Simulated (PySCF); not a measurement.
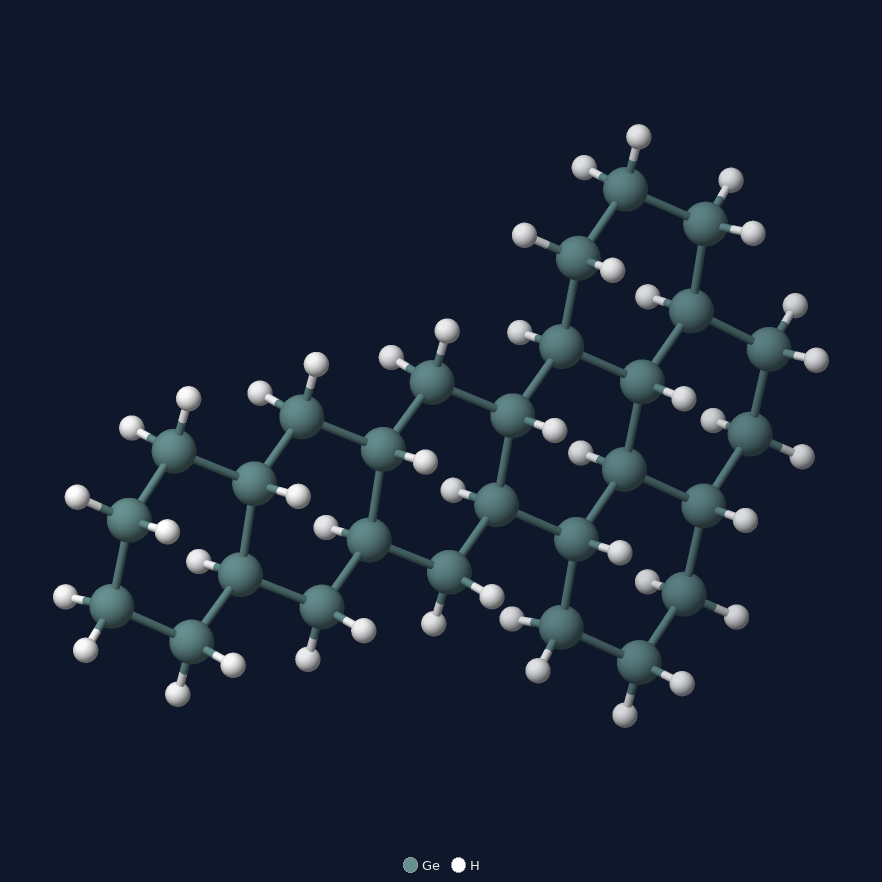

The computed structure is the end point of a GFN1-xTB optimisation. No frequency run is at hand to confirm it as a minimum. Level of theory: PBE/def2-SVP, gas phase (PySCF 2.14.0). Excitations: vertical, linear response.

What does the calculation give?

The species is Ge28H44.
- dipole moment: 0.04 D
- HOMO energy (Kohn–Sham orbital): −5.92 eV
- LUMO energy (Kohn–Sham orbital): −2.58 eV
- HOMO–LUMO gap: 3.34 eV
- mean static polarisability: 1132.1 bohr³
- lowest vertical singlet excitation: 3.43 eV
- its oscillator strength: 0.001
- brightest of the 6 lowest singlets: 3.49 eV
- its oscillator strength: 0.88

The geometry is semi-empirical. Around Ge such bond lengths and angles can be off by a tenth of an ångström or more and by several degrees, and values that hang on the shape move with them.

Timing: the TDDFT PBE/def2-SVP run behind this (72 atoms in its input) took 99 s of wall time on 8 threads of Intel Xeon Platinum 8488C, with a peak memory of 4.7 GiB. The host was shared with other jobs, which can slow a run.
